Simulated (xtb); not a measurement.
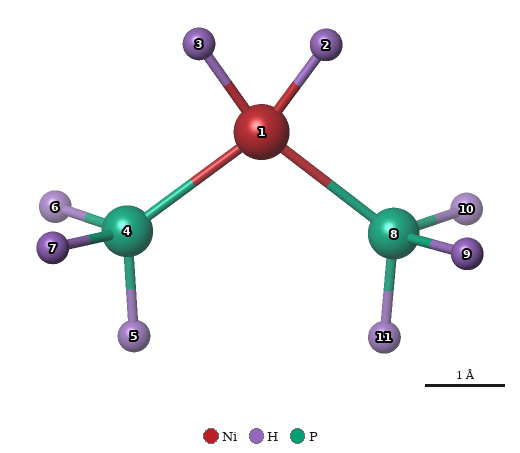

Fig. 1: The structure as given in the input (ball-and-stick view, seen at a tilt; atoms are numbered from 1 in the order of the input). Sticks mark near contacts.

**Calculation of the molecule and its ions of NiP₂H₈**

NiP₂H₈ (cis-NiH2(PH3)2), SMILES [H][Ni]([H])(<-[PH3])<-[PH3], set up with GFN2-xTB, GBSA solvent dmf (xtb 6.7.1).

The geometry comes from this level: GFN2-xTB.

**Input file (struc.xyz)**
```
11
H8NiP2
Ni     0.707050     0.704740     0.039030
H      2.108820     0.953380     0.058220
H      0.957740     2.104160     0.098900
P     -1.445170     0.967180     0.029530
H     -2.354020    -0.083830     0.006550
H     -2.067600     1.670310    -0.987950
H     -2.092470     1.645460     1.047490
P      0.965520    -1.446130    -0.050570
H      1.639660    -2.126220     0.948840
H      1.668530    -2.038440    -1.085390
H     -0.088070    -2.350610    -0.104650
```

**File xtb.inp**
```
$scc
   broydamp=1.0
$end
```

Hardware: 1 thread of Intel Xeon (Granite Rapids), 128 GiB of memory available, shared host.

Launched with:
```bash
xtb struc.xyz --input xtb.inp --vomega --gbsa dmf reference > struc.out 2> xtb.err
```

**The program's output**
```
* xtb version 6.7.1
   ID    Z sym.   atoms
    1   28 Ni     1
    2    1 H      2, 3, 5-7, 9-11
    3   15 P      4, 8

           -------------------------------------------------
          |                Calculation Setup                |
           -------------------------------------------------

          program call               : xtb struc.xyz --input xtb.inp --vomega --gbsa dmf reference
          coordinate file            : struc.xyz
          omp threads                :                     1

########################################################################
[ERROR] Program stopped due to fatal error
-2- Could not setup defaults
-1- solv_model_loadInternalParam: solvent: 'dmf' is not parametrized
########################################################################
```

**Standard error**
```
ERROR STOP
Error termination. Backtrace:
abnormal termination of xtb
```

**Outcome**

```json
{"quantity": "outcome", "value": "refused by the program"}
```

Settings chosen away from the usual ones: method = gfn2-xtb; task = vomega; x = {"broyden_damping": 1.0}; partner = base; sm = GBSA; solvent = dmf. The program refused the input.

Timing: the xtb run behind this (11 atoms in its input) lasted 0.05 s of wall time on one thread of Intel Xeon 6975P-C (Granite Rapids). The machine was shared with other jobs, which can slow a run.
